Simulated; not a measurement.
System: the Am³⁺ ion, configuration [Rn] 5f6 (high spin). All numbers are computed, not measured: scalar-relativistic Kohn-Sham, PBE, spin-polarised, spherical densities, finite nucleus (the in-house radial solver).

```
Z 95
configuration [Rn] 5f6
relativity scalar-relativistic
functional pbe,pbe
spin polarised
nucleus finite rms 5.9048 fm
c 137.035999084
```

Wanted: the radial spin density.

The curve integrates to 6 unpaired electrons, held by 5f (+6). Its largest value, 5.73 electrons/bohr, lies near r = 0.96 bohr. Regions of the opposite sign are negligible.

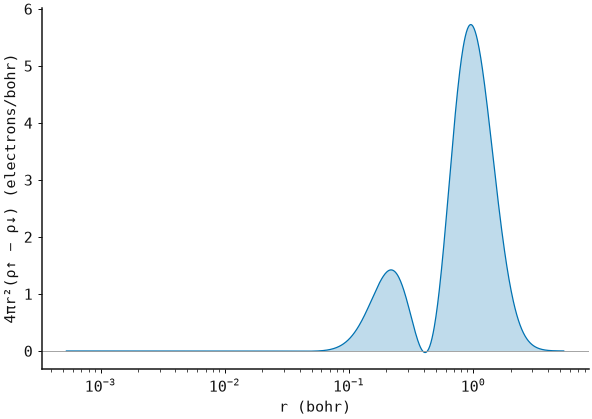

The run behind this took 0.35 s of wall time on one thread (processor not recorded).
